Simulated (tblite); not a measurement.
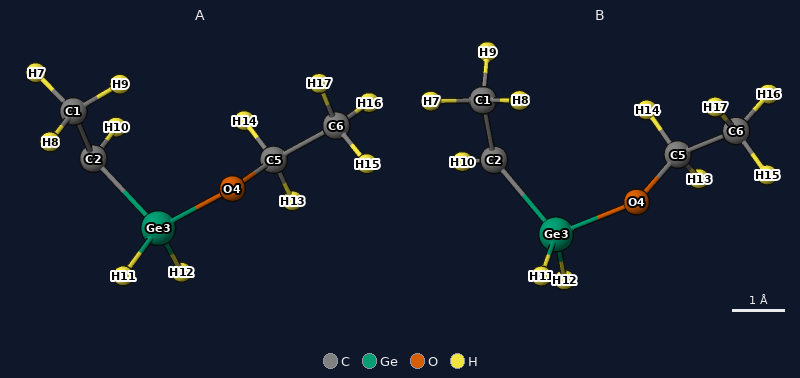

Two geometries of C4H11GeO (multiplicity 2), drawn at one scale. One is the start of a relaxation, the other its converged end. The picture is a ball-and-stick view, seen at a tilt.

Computed with tblite, GFN2-xTB geometry optimisation, gas phase. 

Which one is relaxed?

Structure B is the relaxed one. The energy falls by 0.615 eV in 138 geometry steps. H8 moves most after the best rigid fit: 1.58 Å. Largest moves by element: H 1.58 Å, O 0.44 Å, C 0.33 Å, Ge 0.16 Å. Among the contacts that change: C1–C2 1.526 → 1.478 Å, Ge3–H11 1.547 → 1.500 Å, Ge3–O4 1.809 → 1.763 Å, Ge3–H12 1.557 → 1.514 Å. Among the angles between lasting bonds that change: Ge3–O4–C5 107.8° → 125.9°, C1–C2–Ge3 111.1° → 123.5°, O4–Ge3–H11 108.4° → 96.8°. Among other motions, groups turn about Ge3–O4 by about 20°.

The GFN2-xTB geometry optimisation behind this (17 atoms in its input) took 0.65 s (wall time) on one thread of Arm Neoverse V2, with a peak memory of 0.18 GiB. The host was shared with other jobs, which can slow a run.
